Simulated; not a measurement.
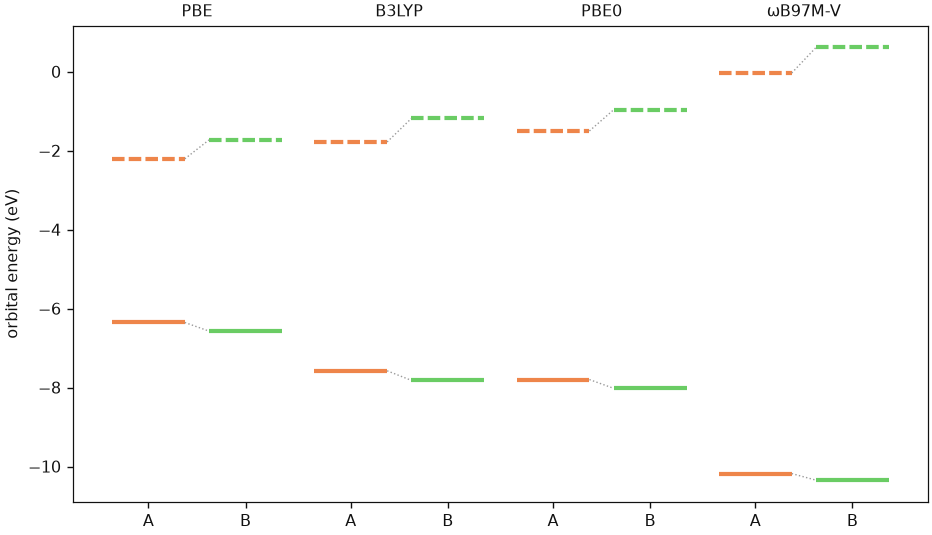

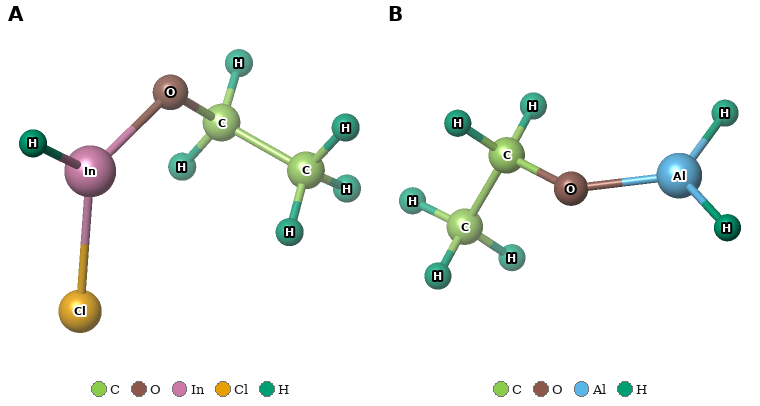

One change: A, C₂H₆ClInO (SMILES CC[O][InH][Cl]), becomes B, C₂H₇AlO (SMILES CC[O][AlH2]). InHCl (bound through In) on O is replaced by AlH₂. HOMO (solid) and LUMO (dashed) computed in def2-TZVPP at PBE0-D4/def2-TZVP geometries, both minima by their frequencies, gas phase. Empty levels above zero depend strongly on the basis.

What does the change do to HOMO and LUMO?

PBE: the HOMO falls by 0.22 eV, the LUMO rises by 0.48 eV, and the separation goes from 4.15 to 4.85 eV. B3LYP: the HOMO falls by 0.24 eV, the LUMO rises by 0.60 eV, and the separation goes from 5.80 to 6.64 eV. PBE0: the HOMO falls by 0.22 eV, the LUMO rises by 0.54 eV, and the separation goes from 6.30 to 7.06 eV. ωB97M-V: the HOMO falls by 0.17 eV, the LUMO rises by 0.65 eV, and the separation goes from 10.15 to 10.96 eV.

Do the functionals agree on the effect?

They agree on the direction for both levels; the HOMO shift lies between −0.24 and −0.17 eV and the LUMO shift between 0.48 and 0.65 eV, while the separations themselves differ by up to 6.1 eV between functionals.

Note: core potentials past krypton; spin-orbit coupling is left out, and with In it can shift these values; one conformer of each flexible molecule.
